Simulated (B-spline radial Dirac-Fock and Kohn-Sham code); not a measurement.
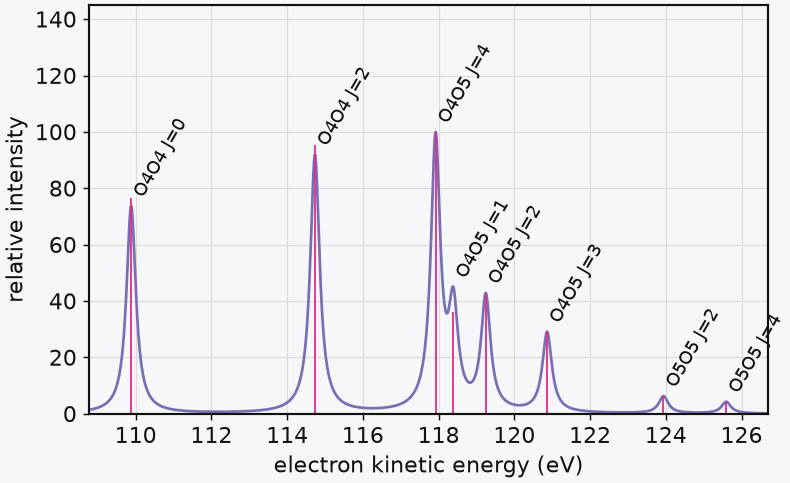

The Auger multiplet of an N6 hole with both final holes in O45, lines labelled by the leading pair of holes and J, broadened by 0.30 eV full width. Kinetic energies count from the vacuum level; very weak lines are left out. Lines are named by their largest jj component, which in light atoms can differ from the customary names. System: atomic Fr in the configuration [Rn] 7s1. The calculation used Dirac–Fock ΔSCF energies in intermediate coupling of the two holes, Coulomb rates, valence shells as spectators (a radial B-spline solver).

Question: How wide is the N6 level from this decay?

Answer: 0.0561 eV from this multiplet.
